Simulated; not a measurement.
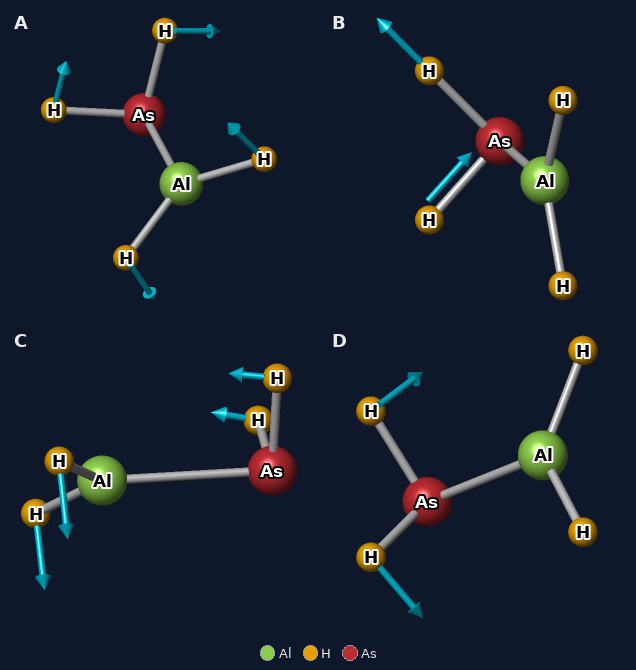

4 normal modes of one molecule or complex, as arrows. Harmonic vibrations computed with RKS PBE0-D4/def2-TZVP at a stationary point of the same level.

> Match the panels to the wavenumbers 166 cm⁻¹, 601 cm⁻¹, 980 cm⁻¹, 2220 cm⁻¹.

A: 166 cm⁻¹, a torsion or out-of-plane motion in which bond lengths and bond angles hardly change
B: 2220 cm⁻¹, out-of-phase stretching of 2 As–H bonds
C: 601 cm⁻¹
D: 980 cm⁻¹, H–As–H bending

The PBE0-D4/def2-TZVP vibrational analysis behind this (6 atoms in its input) took 50 s of wall time on 4 threads of Intel Xeon at 2.5 GHz. The host was shared, and the program was a development build.
